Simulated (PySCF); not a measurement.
C₂H₁₃NSi₃

```xyz
19

C    -0.1918    1.9761   -0.3267
Si   -0.6631    0.2195    0.2395
N    -1.9863    0.4714    1.3412
Si   -1.1092   -1.1627   -1.5742
C     0.7212   -0.5012    1.3449
Si    2.4283   -0.6736    0.5433
H    -1.0142    2.4570   -0.8479
H     0.0779    2.6072    0.5146
H     0.6542    1.9493   -1.0063
H    -2.3162   -0.3043    1.8929
H    -2.7719    1.0265    1.0424
H    -1.3973   -2.5482   -1.1767
H    -0.0193   -1.2388   -2.5516
H    -2.2947   -0.7389   -2.3339
H     0.4048   -1.4833    1.6990
H     0.8150    0.1208    2.2353
H     2.3462   -1.5606   -0.6212
H     3.3791   -1.2444    1.5047
H     2.9275    0.6374    0.1207
```

Geometry: GFN2-xTB.

Computed with PBE0/pcSseg-1, SCF density, gas phase, non-relativistic in PySCF.

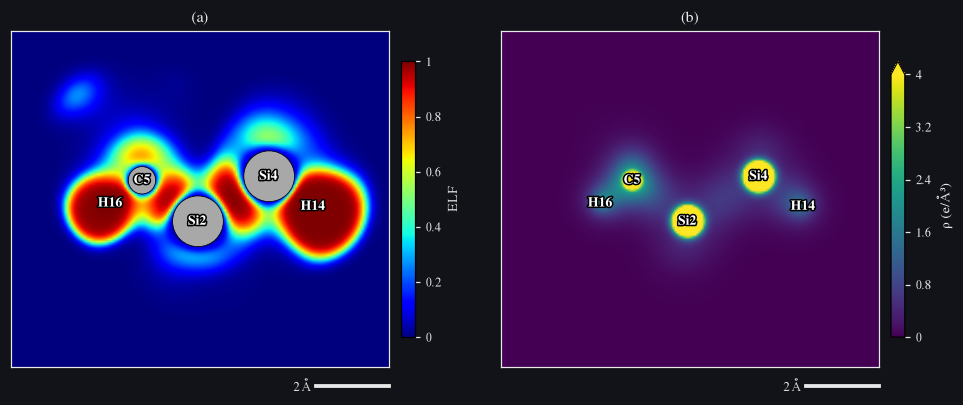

Figure 1. (a) electron localisation function; (b) electron density on the plane of atoms Si4, Si2 and C5. Grey discs cover the atomic cores in the ELF map.

What does the map show?

Answer. The plane passes through Si, C and H nuclei. C–Si (1.91 Å): the density is about 0.88 e/Å³ at the midpoint; the ELF peaks at about 0.95 between the atoms, as expected for a shared electron pair. Si–Si (2.32 Å): ρ at the midpoint is about 0.67 e/Å³; the ELF peaks at about 1 between the atoms (a covalent bond). C–H (1.09 Å): ρ is about 1.9 e/Å³ halfway; the ELF climbs to about 1 towards the hydrogen, as it does in any bond to H: a covalent bond by its length. Si–H (1.47 Å): ρ at the midpoint is about 0.78 e/Å³; the ELF climbs to about 1 towards the hydrogen.

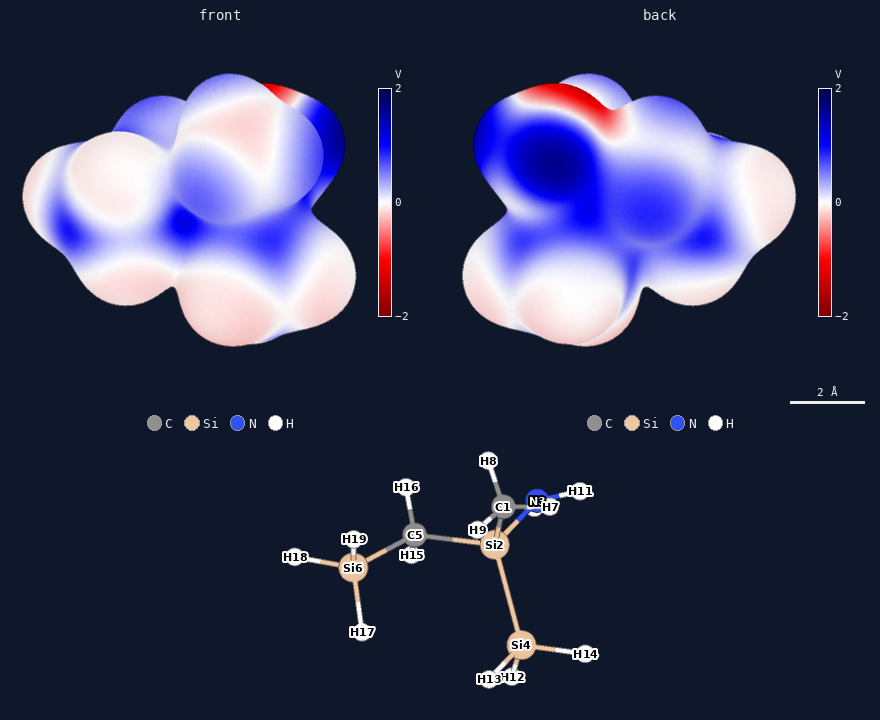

Figure 2. The electrostatic potential painted on the density surface at 0.002 e/bohr³, seen from the front and from behind; red is negative and blue positive. The bare structure is drawn below in the same view.

Where is the surface potential most negative and most positive?

Answer. The most negative region (about −1.3 V) lies over N3, the most positive (about +1.6 V) over H10 and H11. N3 is a likely acceptor of a hydrogen bond.

What dipole moment does the calculation give?

Answer. Its dipole moment is 1.57 D.

Time and hardware: the PBE0/pcSseg-1 NMR shielding run behind this (19 atoms in its input) took 1.9 min of wall time on one thread of Intel Xeon at 2.5 GHz, with a peak memory of 0.85 GiB. The host was shared with other jobs, which can slow a run.
